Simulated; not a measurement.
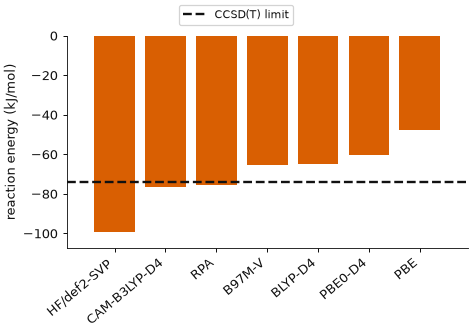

Electronic reaction energy of CH₈B₂Si (BB[SiH2]C) + ZnNH₃ ([NH2][ZnH]) → CH₇NSiZn (C[SiH2][NH][ZnH]) + B₂H₄ (BB) (SMILES in brackets) at several levels (functionals in def2-TZVPP unless a basis is named), isolated molecules at PBE0-D4 triple-zeta geometries, minima by their frequencies, no zero-point or thermal terms. The line is frozen-core CCSD(T) at the basis limit (MP2 extrapolated from triple and quadruple zeta, plus CCSD(T) less MP2 in a smaller set). Choice of cores on heavy atoms: Zn/Cu 3s3p. RPA holds a correlation term that converges slowly with the basis, so part of the distance to the limit is basis error. No dispersion term is added to PBE. The distance of HF/def2-SVP to the limit includes basis error.

Which level comes closest to the line (CCSD(T) limit), and which misses most?

Answer. Closest RPA (−75.7 kJ/mol), against −74.1 kJ/mol; farthest PBE (−47.8 kJ/mol).

What range do the values span, the line included?

Answer. From −99.4 kJ/mol (HF/def2-SVP) to −47.8 kJ/mol (PBE).

Known limits of this run: no scalar relativity up to krypton; one conformer of each flexible molecule.
